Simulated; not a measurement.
Input file:

```
crystal:
  periodic: [false, false, false]
  atoms:
    - {symbol: C, position_ang: [-1.968089, -1.082356, -2.221675]}
    - {symbol: C, position_ang: [-1.042391, -0.730814, -1.322635]}
    - {symbol: C, position_ang: [0.424907, -0.426923, -1.515946]}
    - {symbol: C, position_ang: [1.044488, -0.616206, -0.118229]}
    - {symbol: C, position_ang: [-0.061352, -0.211303, 0.856820]}
    - {symbol: C, position_ang: [-1.364393, -0.584683, 0.141573]}
    - {symbol: Br, position_ang: [1.528854, -2.527021, 0.161934]}
    - {symbol: O, position_ang: [-2.448626, -0.717414, 0.656145]}
    - {symbol: H, position_ang: [-2.993840, -1.262824, -1.885817]}
    - {symbol: H, position_ang: [-1.741313, -1.203609, -3.284551]}
    - {symbol: H, position_ang: [0.913866, -1.032109, -2.291424]}
    - {symbol: H, position_ang: [0.554204, 0.635823, -1.799408]}
    - {symbol: H, position_ang: [1.988828, -0.079036, 0.019501]}
    - {symbol: H, position_ang: [-0.055881, 0.889888, 0.974552]}
    - {symbol: H, position_ang: [0.008606, -0.651716, 1.859687]}
basis:
  gaussian: {orbitals: def2-SVPD}
hamiltonian: {xc: pbe0}
output: {forces: true, orbitals: {seedname: orbitals}}
```

Run with:

```sh
dft run input.yaml --threads 4 --pin off --max-ram 7830MiB --events-out events.jsonl --progress --plain --runs-dir runs
```

Geometry: B3LYP/def2-SVP.

Level of theory: isolated molecule in a Gaussian basis; Kohn-Sham density functional theory, functional PBE0.

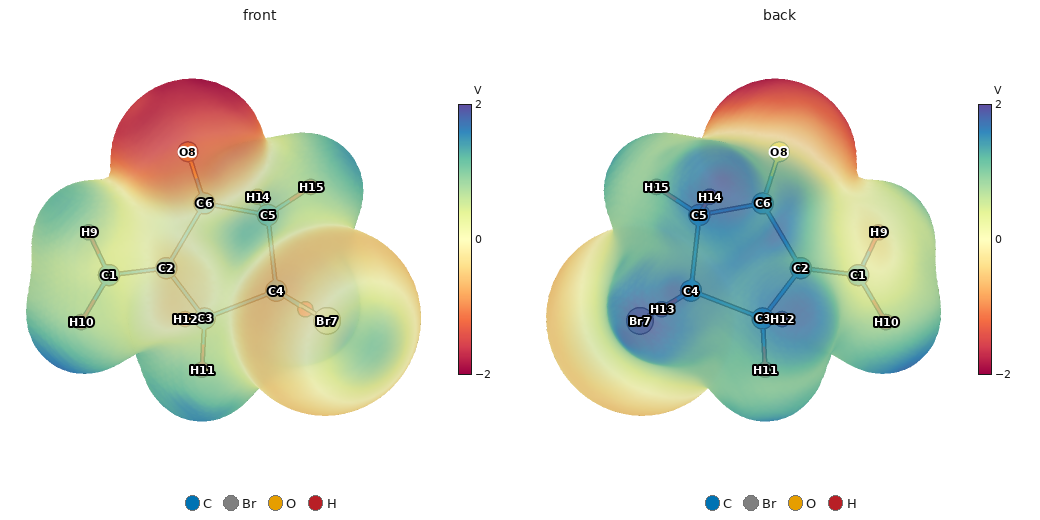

C6H7BrO (SMILES C=C1C[C@H](Br)CC1=O). The molecular electrostatic potential painted on the density surface at 0.004 e/bohr³, seen from the front and from behind; red is negative and blue positive.

### Describe the electrostatic potential map.

The most negative region (about −1.8 V, or −42 kcal/mol for a unit charge) lies over O8, the most positive (about +1.8 V, or +42 kcal/mol for a unit charge) over H13 and H14. Br7 shows a σ-hole: about +1.1 V, or +25 kcal/mol for a unit charge at the tip opposite its bond, against about −0.5 V, or −12 kcal/mol for a unit charge on its flanks. O8 is a likely acceptor of a hydrogen bond.

### What dipole moment does the calculation give?

Its dipole moment is 3.58 D.

Run time: the run behind this (15 atoms in its input) took 11 s on 4 threads of Arm Neoverse V1. The host was shared, so the time is rough. The program was a development build.
